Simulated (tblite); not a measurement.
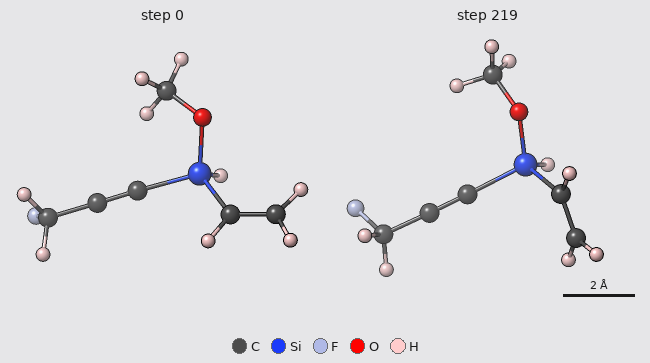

The structure of C$_{6}$H$_{9}$FOSi before (left) and after (right) a relaxation, at one scale.

The picture is a ball-and-stick view, seen from a free direction.

Computed with GFN2-xTB geometry optimisation, gas phase in tblite 0.8.0. 

Summarise the run.

Answer. The energy falls by 61.8 kJ/mol in 219 geometry steps. The largest move after the best rigid fit is that of an H atom, 2.62 Å. Largest moves by element: H 2.62 Å, C 0.98 Å, F 0.49 Å, O 0.29 Å, Si 0.26 Å. Some distances before and after: O–Si 1.720 → 1.624 Å, C–H 1.130 → 1.097 Å, C–Si 1.847 → 1.877 Å, C–Si 1.834 → 1.863 Å. Bond angles that change, for instance: Si–O–C 109.0° → 128.5°, C–Si–O 109.5° → 102.0°, H–C–H 105.3° → 110.3°. Among other motions, groups turn about C–Si by about 110°, C–O by about 55°.

Run time: the GFN2-xTB geometry optimisation behind this (18 atoms in its input) took 2.6 s (wall time) on one thread of AMD EPYC 7R43, with a peak memory of 0.18 GiB. The host was shared with other jobs, which can slow a run.
